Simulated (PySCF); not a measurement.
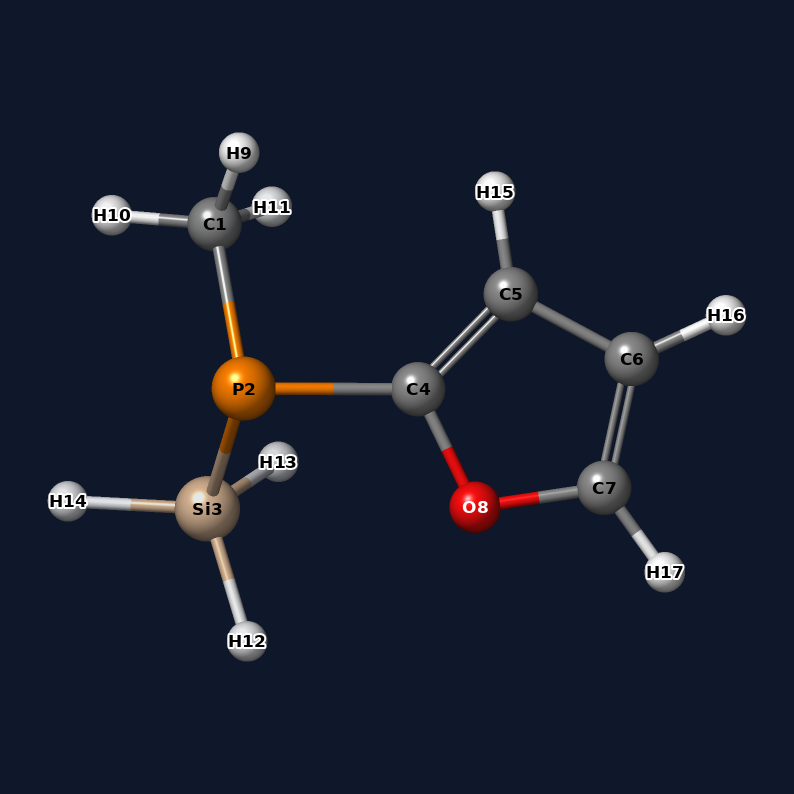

Computed geometry: GFN2-xTB optimisation. No frequency run is at hand to confirm it as a minimum. Electric field gradients from the ground-state density, PBE0/pcSseg-1 (PySCF 2.14.0), non-relativistic apart from any core potentials.

Give the largest field-gradient component, the quadrupole coupling constant and the asymmetry for 17O at O8 (Q = −25.6 mb), 2H at H9 (Q = 2.86 mb), 2H at H10 (Q = 2.86 mb), 2H at H11 (Q = 2.86 mb), 2H at H12 (Q = 2.86 mb).

```
atom  V_zz (a.u.)  e²qQ/h (MHz)     η
  O8        1.452         −8.73  0.06
  H9        0.315         0.211  0.01
 H10        0.317         0.213  0.02
 H11        0.313         0.210  0.01
 H12        0.166         0.112  0.01
```

The geometry is semi-empirical. Around P, Si such bond lengths and angles can be off by a tenth of an ångström or more and by several degrees, and values that hang on the shape move with them.

The PBE0/pcSseg-1 NMR shielding run behind this (17 atoms in its input) took 26 s of wall time on one thread of Arm Neoverse V2, with a peak memory of 0.86 GiB. The host was shared with other jobs, which can slow a run.
